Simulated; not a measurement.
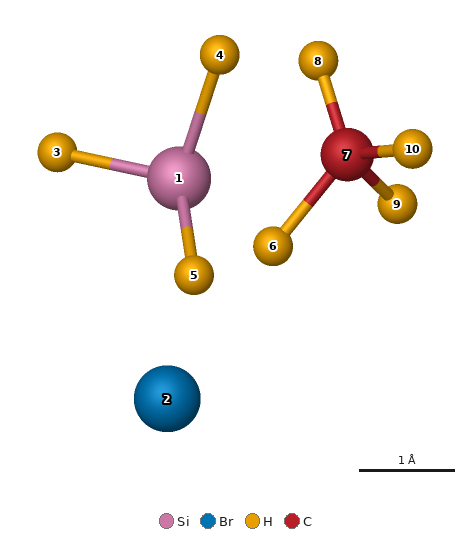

Fig. 1: The input geometry (ball-and-stick view, seen at a tilt; atoms are numbered from 1 in the order of the input). Bond lengths as drawn: C–H 1.10 to 1.25 Å and H–Si 1.48 to 1.50 Å.

## Molecular dynamics, with input and output: CH$_{7}$BrSi (part 1 of 4)

CH$_{7}$BrSi, computed with RKS B3LYP/def2-SVP.

It belongs to a series of runs on one base structure; here: dynamics from the highest image of the converged band. Figures and captions count atoms from 1; the log counts them from 0 in places.

Output
```
Engine: dft, aarch64-unknown-linux-gnu
Functional definition: B3LYP
  parameter a0 = 0.2
  parameter ax = 0.72
  parameter ac = 0.81
  exchange = (1 - a0 - ax)*slater_x + ax*b88_x + a0*exact_x
  correlation = (1 - ac)*vwn_rpa_c + ac*lyp_c
1055 factors; integrals over basis functions are off by at most 5.9e-4 eV
mean field evaluation 1: about -79059.5119 eV, gradient 3.8e1 eV
mean field evaluation 2: about -79058.2727 eV, gradient 4.2e1 eV
mean field evaluation 4: about -79063.0331 eV, gradient 2.2e0 eV
mean field evaluation 8: about -79063.0454 eV, gradient 6.8e-2 eV
mean field -79063.04539275 eV, -2905.5133273267 hartree, gradient 3.4e-5 eV, S^2 0.000000; 0 other end points of the search recorded, 0 dependent functions left out
the calculation of the forces begins
reference -79063.04565096 eV, -2905.5133368155 hartree; 31, 31 occupied and 68, 68 virtual orbitals, 1055 factors
md step     0: t =     0.00 fs  T =   100.0 K  F+E_penalty+E_count = -79063.04539275 eV  E_kin = 0.103408 eV  conserved = -79062.94198475 eV  (25 SCF iters)
these checks for a lower state are left out or cut short: starts, cluster_reference, orbital_swaps, neighbouring_geometries, increment
1055 factors; integrals over basis functions are off by at most 5.9e-4 eV
mean field evaluation 16: about -79063.0423 eV, gradient 4.5e-1 eV
mean field -79063.04375114 eV, -2905.5132669987 hartree, gradient 2.0e-5 eV, S^2 0.000000; 0 other end points of the search recorded, 0 dependent functions left out
the calculation of the forces begins
reference -79063.04400932 eV, -2905.5132764866 hartree; 31, 31 occupied and 68, 68 virtual orbitals, 1055 factors
md step     1: t =     0.50 fs  T =    98.4 K  F+E_penalty+E_count = -79063.04375114 eV  E_kin = 0.101789 eV  conserved = -79062.94196240 eV  (22 SCF iters)
[... from here on the SCF iterations and repeated set-up lines of each step are left out, up to the last step ...]
md step     2: t =     1.00 fs  T =    94.0 K  F+E_penalty+E_count = -79063.03907776 eV  E_kin = 0.097183 eV  conserved = -79062.94189447 eV  (22 SCF iters)
md step     3: t =     1.50 fs  T =    87.7 K  F+E_penalty+E_count = -79063.03244242 eV  E_kin = 0.090642 eV  conserved = -79062.94180041 eV  (22 SCF iters)
md step     4: t =     2.00 fs  T =    80.9 K  F+E_penalty+E_count = -79063.02531777 eV  E_kin = 0.083608 eV  conserved = -79062.94171011 eV  (22 SCF iters)
md step     5: t =     2.50 fs  T =    74.9 K  F+E_penalty+E_count = -79063.01911384 eV  E_kin = 0.077461 eV  conserved = -79062.94165304 eV  (22 SCF iters)
md step     6: t =     3.00 fs  T =    70.7 K  F+E_penalty+E_count = -79063.01472072 eV  E_kin = 0.073074 eV  conserved = -79062.94164634 eV  (23 SCF iters)
md step     7: t =     3.50 fs  T =    68.2 K  F+E_penalty+E_count = -79063.01224301 eV  E_kin = 0.070555 eV  conserved = -79062.94168804 eV  (22 SCF iters)
md step     8: t =     4.00 fs  T =    67.0 K  F+E_penalty+E_count = -79063.01103287 eV  E_kin = 0.069275 eV  conserved = -79062.94175791 eV  (22 SCF iters)
md step     9: t =     4.50 fs  T =    65.9 K  F+E_penalty+E_count = -79063.00999822 eV  E_kin = 0.068171 eV  conserved = -79062.94182750 eV  (22 SCF iters)
md step    10: t =     5.00 fs  T =    64.0 K  F+E_penalty+E_count = -79063.00804232 eV  E_kin = 0.066171 eV  conserved = -79062.94187168 eV  (22 SCF iters)
md step    11: t =     5.50 fs  T =    60.5 K  F+E_penalty+E_count = -79063.00445671 eV  E_kin = 0.062580 eV  conserved = -79062.94187715 eV  (22 SCF iters)
md step    12: t =     6.00 fs  T =    55.4 K  F+E_penalty+E_count = -79062.99913569 eV  E_kin = 0.057291 eV  conserved = -79062.94184466 eV  (22 SCF iters)
md step    13: t =     6.50 fs  T =    49.1 K  F+E_penalty+E_count = -79062.99257171 eV  E_kin = 0.050785 eV  conserved = -79062.94178628 eV  (22 SCF iters)
md step    14: t =     7.00 fs  T =    42.5 K  F+E_penalty+E_count = -79062.98567095 eV  E_kin = 0.043951 eV  conserved = -79062.94171999 eV  (22 SCF iters)
md step    15: t =     7.50 fs  T =    36.6 K  F+E_penalty+E_count = -79062.97947171 eV  E_kin = 0.037808 eV  conserved = -79062.94166392 eV  (22 SCF iters)
md step    16: t =     8.00 fs  T =    32.1 K  F+E_penalty+E_count = -79062.97485485 eV  E_kin = 0.033222 eV  conserved = -79062.94163242 eV  (22 SCF iters)
md step    17: t =     8.50 fs  T =    29.7 K  F+E_penalty+E_count = -79062.97231597 eV  E_kin = 0.030683 eV  conserved = -79062.94163285 eV  (23 SCF iters)
md step    18: t =     9.00 fs  T =    29.2 K  F+E_penalty+E_count = -79062.97184752 eV  E_kin = 0.030183 eV  conserved = -79062.94166439 eV  (22 SCF iters)
md step    19: t =     9.50 fs  T =    30.2 K  F+E_penalty+E_count = -79062.97295240 eV  E_kin = 0.031234 eV  conserved = -79062.94171811 eV  (23 SCF iters)
md step    20: t =    10.00 fs  T =    31.9 K  F+E_penalty+E_count = -79062.97478787 eV  E_kin = 0.033009 eV  conserved = -79062.94177856 eV  (23 SCF iters)
md step    21: t =    10.50 fs  T =    33.4 K  F+E_penalty+E_count = -79062.97641191 eV  E_kin = 0.034585 eV  conserved = -79062.94182717 eV  (22 SCF iters)
md step    22: t =    11.00 fs  T =    34.1 K  F+E_penalty+E_count = -79062.97707515 eV  E_kin = 0.035228 eV  conserved = -79062.94184756 eV  (25 SCF iters)
md step    23: t =    11.50 fs  T =    33.5 K  F+E_penalty+E_count = -79062.97647487 eV  E_kin = 0.034643 eV  conserved = -79062.94183143 eV  (22 SCF iters)
md step    24: t =    12.00 fs  T =    32.0 K  F+E_penalty+E_count = -79062.97487831 eV  E_kin = 0.033095 eV  conserved = -79062.94178331 eV  (22 SCF iters)
md step    25: t =    12.50 fs  T =    30.3 K  F+E_penalty+E_count = -79062.97304649 eV  E_kin = 0.031326 eV  conserved = -79062.94172077 eV  (22 SCF iters)
md step    26: t =    13.00 fs  T =    29.3 K  F+E_penalty+E_count = -79062.97195726 eV  E_kin = 0.030288 eV  conserved = -79062.94166898 eV  (22 SCF iters)
md step    27: t =    13.50 fs  T =    29.8 K  F+E_penalty+E_count = -79062.97241550 eV  E_kin = 0.030765 eV  conserved = -79062.94165054 eV  (22 SCF iters)
md step    28: t =    14.00 fs  T =    31.9 K  F+E_penalty+E_count = -79062.97470701 eV  E_kin = 0.033032 eV  conserved = -79062.94167479 eV  (22 SCF iters)
md step    29: t =    14.50 fs  T =    35.5 K  F+E_penalty+E_count = -79062.97845367 eV  E_kin = 0.036720 eV  conserved = -79062.94173358 eV  (22 SCF iters)
md step    30: t =    15.00 fs  T =    39.6 K  F+E_penalty+E_count = -79062.98273928 eV  E_kin = 0.040935 eV  conserved = -79062.94180440 eV  (22 SCF iters)
md step    31: t =    15.50 fs  T =    43.1 K  F+E_penalty+E_count = -79062.98645405 eV  E_kin = 0.044593 eV  conserved = -79062.94186098 eV  (22 SCF iters)
md step    32: t =    16.00 fs  T =    45.3 K  F+E_penalty+E_count = -79062.98870485 eV  E_kin = 0.046821 eV  conserved = -79062.94188336 eV  (22 SCF iters)
md step    33: t =    16.50 fs  T =    45.7 K  F+E_penalty+E_count = -79062.98912800 eV  E_kin = 0.047263 eV  conserved = -79062.94186464 eV  (22 SCF iters)
md step    34: t =    17.00 fs  T =    44.7 K  F+E_penalty+E_count = -79062.98799960 eV  E_kin = 0.046187 eV  conserved = -79062.94181215 eV  (23 SCF iters)
md step    35: t =    17.50 fs  T =    42.9 K  F+E_penalty+E_count = -79062.98612867 eV  E_kin = 0.044386 eV  conserved = -79062.94174263 eV  (23 SCF iters)
md step    36: t =    18.00 fs  T =    41.5 K  F+E_penalty+E_count = -79062.98459745 eV  E_kin = 0.042921 eV  conserved = -79062.94167656 eV  (22 SCF iters)
md step    37: t =    18.50 fs  T =    41.4 K  F+E_penalty+E_count = -79062.98444202 eV  E_kin = 0.042810 eV  conserved = -79062.94163156 eV  (22 SCF iters)
md step    38: t =    19.00 fs  T =    43.3 K  F+E_penalty+E_count = -79062.98636857 eV  E_kin = 0.044749 eV  conserved = -79062.94161949 eV  (22 SCF iters)
md step    39: t =    19.50 fs  T =    47.3 K  F+E_penalty+E_count = -79062.99056823 eV  E_kin = 0.048925 eV  conserved = -79062.94164297 eV  (22 SCF iters)
md step    40: t =    20.00 fs  T =    53.2 K  F+E_penalty+E_count = -79062.99667185 eV  E_kin = 0.054976 eV  conserved = -79062.94169603 eV  (23 SCF iters)
md step    41: t =    20.50 fs  T =    60.0 K  F+E_penalty+E_count = -79063.00384760 eV  E_kin = 0.062084 eV  conserved = -79062.94176409 eV  (23 SCF iters)
md step    42: t =    21.00 fs  T =    66.9 K  F+E_penalty+E_count = -79063.01102739 eV  E_kin = 0.069199 eV  conserved = -79062.94182802 eV  (22 SCF iters)
md step    43: t =    21.50 fs  T =    72.9 K  F+E_penalty+E_count = -79063.01721304 eV  E_kin = 0.075345 eV  conserved = -79062.94186776 eV  (22 SCF iters)
md step    44: t =    22.00 fs  T =    77.3 K  F+E_penalty+E_count = -79063.02179388 eV  E_kin = 0.079926 eV  conserved = -79062.94186770 eV  (23 SCF iters)
md step    45: t =    22.50 fs  T =    80.2 K  F+E_penalty+E_count = -79063.02478697 eV  E_kin = 0.082964 eV  conserved = -79062.94182280 eV  (25 SCF iters)
md step    46: t =    23.00 fs  T =    82.4 K  F+E_penalty+E_count = -79063.02691087 eV  E_kin = 0.085169 eV  conserved = -79062.94174188 eV  (23 SCF iters)
md step    47: t =    23.50 fs  T =    84.9 K  F+E_penalty+E_count = -79063.02944375 eV  E_kin = 0.087796 eV  conserved = -79062.94164748 eV  (22 SCF iters)
md step    48: t =    24.00 fs  T =    89.3 K  F+E_penalty+E_count = -79063.03388139 eV  E_kin = 0.092316 eV  conserved = -79062.94156489 eV  (22 SCF iters)
md step    49: t =    24.50 fs  T =    96.7 K  F+E_penalty+E_count = -79063.04151886 eV  E_kin = 0.100001 eV  conserved = -79062.94151813 eV  (25 SCF iters)
md step    50: t =    25.00 fs  T =   107.9 K  F+E_penalty+E_count = -79063.05309556 eV  E_kin = 0.111580 eV  conserved = -79062.94151565 eV  (24 SCF iters)
md step    51: t =    25.50 fs  T =   122.9 K  F+E_penalty+E_count = -79063.06866345 eV  E_kin = 0.127114 eV  conserved = -79062.94154927 eV  (23 SCF iters)
md step    52: t =    26.00 fs  T =   141.3 K  F+E_penalty+E_count = -79063.08771831 eV  E_kin = 0.146121 eV  conserved = -79062.94159772 eV  (23 SCF iters)
md step    53: t =    26.50 fs  T =   162.4 K  F+E_penalty+E_count = -79063.10952863 eV  E_kin = 0.167892 eV  conserved = -79062.94163642 eV  (23 SCF iters)
md step    54: t =    27.00 fs  T =   185.5 K  F+E_penalty+E_count = -79063.13351406 eV  E_kin = 0.191864 eV  conserved = -79062.94164967 eV  (23 SCF iters)
md step    55: t =    27.50 fs  T =   210.7 K  F+E_penalty+E_count = -79063.15951149 eV  E_kin = 0.217877 eV  conserved = -79062.94163450 eV  (23 SCF iters)
md step    56: t =    28.00 fs  T =   238.1 K  F+E_penalty+E_count = -79063.18783730 eV  E_kin = 0.246234 eV  conserved = -79062.94160293 eV  (23 SCF iters)
md step    57: t =    28.50 fs  T =   268.4 K  F+E_penalty+E_count = -79063.21911839 eV  E_kin = 0.277539 eV  conserved = -79062.94157949 eV  (23 SCF iters)
md step    58: t =    29.00 fs  T =   302.0 K  F+E_penalty+E_count = -79063.25393153 eV  E_kin = 0.312334 eV  conserved = -79062.94159710 eV  (24 SCF iters)
md step    59: t =    29.50 fs  T =   339.1 K  F+E_penalty+E_count = -79063.29232075 eV  E_kin = 0.350630 eV  conserved = -79062.94169062 eV  (24 SCF iters)
md step    60: t =    30.00 fs  T =   378.5 K  F+E_penalty+E_count = -79063.33329196 eV  E_kin = 0.391402 eV  conserved = -79062.94188954 eV  (24 SCF iters)
md step    61: t =    30.50 fs  T =   418.0 K  F+E_penalty+E_count = -79063.37441469 eV  E_kin = 0.432211 eV  conserved = -79062.94220321 eV  (23 SCF iters)
md step    62: t =    31.00 fs  T =   453.7 K  F+E_penalty+E_count = -79063.41173883 eV  E_kin = 0.469137 eV  conserved = -79062.94260217 eV  (24 SCF iters)
md step    63: t =    31.50 fs  T =   480.9 K  F+E_penalty+E_count = -79063.44030623 eV  E_kin = 0.497309 eV  conserved = -79062.94299736 eV  (24 SCF iters)
md step    64: t =    32.00 fs  T =   495.4 K  F+E_penalty+E_count = -79063.45554249 eV  E_kin = 0.512311 eV  conserved = -79062.94323151 eV  (24 SCF iters)
md step    65: t =    32.50 fs  T =   495.6 K  F+E_penalty+E_count = -79063.45557174 eV  E_kin = 0.512451 eV  conserved = -79062.94312078 eV  (24 SCF iters)
md step    66: t =    33.00 fs  T =   484.7 K  F+E_penalty+E_count = -79063.44378975 eV  E_kin = 0.501227 eV  conserved = -79062.94256235 eV  (24 SCF iters)
md step    67: t =    33.50 fs  T =   472.3 K  F+E_penalty+E_count = -79063.43007684 eV  E_kin = 0.488399 eV  conserved = -79062.94167822 eV  (25 SCF iters)
md step    68: t =    34.00 fs  T =   471.7 K  F+E_penalty+E_count = -79063.42866096 eV  E_kin = 0.487799 eV  conserved = -79062.94086178 eV  (24 SCF iters)
md step    69: t =    34.50 fs  T =   494.7 K  F+E_penalty+E_count = -79063.45217686 eV  E_kin = 0.511590 eV  conserved = -79062.94058658 eV  (23 SCF iters)
md step    70: t =    35.00 fs  T =   545.1 K  F+E_penalty+E_count = -79063.50476801 eV  E_kin = 0.563699 eV  conserved = -79062.94106941 eV  (23 SCF iters)
md step    71: t =    35.50 fs  T =   615.9 K  F+E_penalty+E_count = -79063.57902329 eV  E_kin = 0.636934 eV  conserved = -79062.94208939 eV  (23 SCF iters)
md step    72: t =    36.00 fs  T =   692.4 K  F+E_penalty+E_count = -79063.65920779 eV  E_kin = 0.716039 eV  conserved = -79062.94316855 eV  (23 SCF iters)
md step    73: t =    36.50 fs  T =   758.6 K  F+E_penalty+E_count = -79063.72833463 eV  E_kin = 0.784435 eV  conserved = -79062.94389995 eV  (24 SCF iters)
md step    74: t =    37.00 fs  T =   802.9 K  F+E_penalty+E_count = -79063.77436999 eV  E_kin = 0.830236 eV  conserved = -79062.94413350 eV  (24 SCF iters)
md step    75: t =    37.50 fs  T =   820.9 K  F+E_penalty+E_count = -79063.79276754 eV  E_kin = 0.848825 eV  conserved = -79062.94394292 eV  (24 SCF iters)
md step    76: t =    38.00 fs  T =   814.4 K  F+E_penalty+E_count = -79063.78564953 eV  E_kin = 0.842156 eV  conserved = -79062.94349340 eV  (24 SCF iters)
md step    77: t =    38.50 fs  T =   789.6 K  F+E_penalty+E_count = -79063.75944562 eV  E_kin = 0.816503 eV  conserved = -79062.94294232 eV  (24 SCF iters)
md step    78: t =    39.00 fs  T =   754.4 K  F+E_penalty+E_count = -79063.72250100 eV  E_kin = 0.780104 eV  conserved = -79062.94239658 eV  (24 SCF iters)
md step    79: t =    39.50 fs  T =   717.0 K  F+E_penalty+E_count = -79063.68333343 eV  E_kin = 0.741415 eV  conserved = -79062.94191800 eV  (24 SCF iters)
md step    80: t =    40.00 fs  T =   684.7 K  F+E_penalty+E_count = -79063.64956569 eV  E_kin = 0.708027 eV  conserved = -79062.94153876 eV  (24 SCF iters)
md step    81: t =    40.50 fs  T =   663.4 K  F+E_penalty+E_count = -79063.62731697 eV  E_kin = 0.686039 eV  conserved = -79062.94127837 eV  (24 SCF iters)
md step    82: t =    41.00 fs  T =   657.3 K  F+E_penalty+E_count = -79063.62081546 eV  E_kin = 0.679662 eV  conserved = -79062.94115322 eV  (23 SCF iters)
md step    83: t =    41.50 fs  T =   668.2 K  F+E_penalty+E_count = -79063.63210301 eV  E_kin = 0.690924 eV  conserved = -79062.94117868 eV  (23 SCF iters)
md step    84: t =    42.00 fs  T =   695.7 K  F+E_penalty+E_count = -79063.66080924 eV  E_kin = 0.719447 eV  conserved = -79062.94136235 eV  (23 SCF iters)
md step    85: t =    42.50 fs  T =   737.2 K  F+E_penalty+E_count = -79063.70404685 eV  E_kin = 0.762343 eV  conserved = -79062.94170404 eV  (23 SCF iters)
md step    86: t =    43.00 fs  T =   787.4 K  F+E_penalty+E_count = -79063.75646484 eV  E_kin = 0.814275 eV  conserved = -79062.94219004 eV  (23 SCF iters)
md step    87: t =    43.50 fs  T =   839.2 K  F+E_penalty+E_count = -79063.81053676 eV  E_kin = 0.867753 eV  conserved = -79062.94278417 eV  (23 SCF iters)
md step    88: t =    44.00 fs  T =   883.7 K  F+E_penalty+E_count = -79063.85724216 eV  E_kin = 0.913839 eV  conserved = -79062.94340337 eV  (23 SCF iters)
md step    89: t =    44.50 fs  T =   912.5 K  F+E_penalty+E_count = -79063.88746752 eV  E_kin = 0.943575 eV  conserved = -79062.94389264 eV  (24 SCF iters)
md step    90: t =    45.00 fs  T =   919.1 K  F+E_penalty+E_count = -79063.89445246 eV  E_kin = 0.950427 eV  conserved = -79062.94402564 eV  (23 SCF iters)
md step    91: t =    45.50 fs  T =   902.8 K  F+E_penalty+E_count = -79063.87715562 eV  E_kin = 0.933571 eV  conserved = -79062.94358422 eV  (23 SCF iters)
md step    92: t =    46.00 fs  T =   871.1 K  F+E_penalty+E_count = -79063.84330154 eV  E_kin = 0.900778 eV  conserved = -79062.94252326 eV  (23 SCF iters)
md step    93: t =    46.50 fs  T =   839.9 K  F+E_penalty+E_count = -79063.80963579 eV  E_kin = 0.868478 eV  conserved = -79062.94115787 eV  (23 SCF iters)
md step    94: t =    47.00 fs  T =   828.6 K  F+E_penalty+E_count = -79063.79693483 eV  E_kin = 0.856803 eV  conserved = -79062.94013172 eV  (22 SCF iters)
md step    95: t =    47.50 fs  T =   851.4 K  F+E_penalty+E_count = -79063.82050673 eV  E_kin = 0.880467 eV  conserved = -79062.94003974 eV  (22 SCF iters)
md step    96: t =    48.00 fs  T =   909.7 K  F+E_penalty+E_count = -79063.88166772 eV  E_kin = 0.940707 eV  conserved = -79062.94096072 eV  (23 SCF iters)
md step    97: t =    48.50 fs  T =   990.5 K  F+E_penalty+E_count = -79063.96665643 eV  E_kin = 1.024270 eV  conserved = -79062.94238624 eV  (24 SCF iters)
md step    98: t =    49.00 fs  T =  1073.7 K  F+E_penalty+E_count = -79064.05393711 eV  E_kin = 1.110306 eV  conserved = -79062.94363075 eV  (24 SCF iters)
md step    99: t =    49.50 fs  T =  1141.1 K  F+E_penalty+E_count = -79064.12425060 eV  E_kin = 1.179976 eV  conserved = -79062.94427497 eV  (24 SCF iters)
md step   100: t =    50.00 fs  T =  1182.5 K  F+E_penalty+E_count = -79064.16706541 eV  E_kin = 1.222780 eV  conserved = -79062.94428522 eV  (24 SCF iters)
md step   101: t =    50.50 fs  T =  1196.8 K  F+E_penalty+E_count = -79064.18147003 eV  E_kin = 1.237611 eV  conserved = -79062.94385901 eV  (24 SCF iters)
md step   102: t =    51.00 fs  T =  1189.7 K  F+E_penalty+E_count = -79064.17346289 eV  E_kin = 1.230222 eV  conserved = -79062.94324130 eV  (24 SCF iters)
md step   103: t =    51.50 fs  T =  1169.8 K  F+E_penalty+E_count = -79064.15230887 eV  E_kin = 1.209686 eV  conserved = -79062.94262274 eV  (24 SCF iters)
md step   104: t =    52.00 fs  T =  1146.4 K  F+E_penalty+E_count = -79064.12757851 eV  E_kin = 1.185467 eV  conserved = -79062.94211168 eV  (24 SCF iters)
md step   105: t =    52.50 fs  T =  1127.2 K  F+E_penalty+E_count = -79064.10735576 eV  E_kin = 1.165604 eV  conserved = -79062.94175184 eV  (24 SCF iters)
md step   106: t =    53.00 fs  T =  1117.8 K  F+E_penalty+E_count = -79064.09742930 eV  E_kin = 1.155881 eV  conserved = -79062.94154875 eV  (24 SCF iters)
md step   107: t =    53.50 fs  T =  1121.4 K  F+E_penalty+E_count = -79064.10111691 eV  E_kin = 1.159630 eV  conserved = -79062.94148712 eV  (24 SCF iters)
md step   108: t =    54.00 fs  T =  1139.1 K  F+E_penalty+E_count = -79064.11945508 eV  E_kin = 1.177915 eV  conserved = -79062.94154019 eV  (24 SCF iters)
md step   109: t =    54.50 fs  T =  1170.0 K  F+E_penalty+E_count = -79064.15158096 eV  E_kin = 1.209901 eV  conserved = -79062.94168038 eV  (24 SCF iters)
md step   110: t =    55.00 fs  T =  1212.0 K  F+E_penalty+E_count = -79064.19517372 eV  E_kin = 1.253293 eV  conserved = -79062.94188108 eV  (24 SCF iters)
md step   111: t =    55.50 fs  T =  1261.8 K  F+E_penalty+E_count = -79064.24687934 eV  E_kin = 1.304755 eV  conserved = -79062.94212457 eV  (24 SCF iters)
md step   112: t =    56.00 fs  T =  1315.4 K  F+E_penalty+E_count = -79064.30262397 eV  E_kin = 1.360221 eV  conserved = -79062.94240335 eV  (24 SCF iters)
```

The B3LYP/def2-SVP dynamics run behind this (10 atoms in its input) took 8.2 min of wall time on 2 threads of Arm Neoverse V1, with a peak memory of 0.21 GiB. The command was `dft run input.yaml --threads 2 --pin off --max-ram 3072MiB --backend cpu --events-out ev --progress --plain --runs-dir out`. The host was shared with other jobs. The program was a development build.
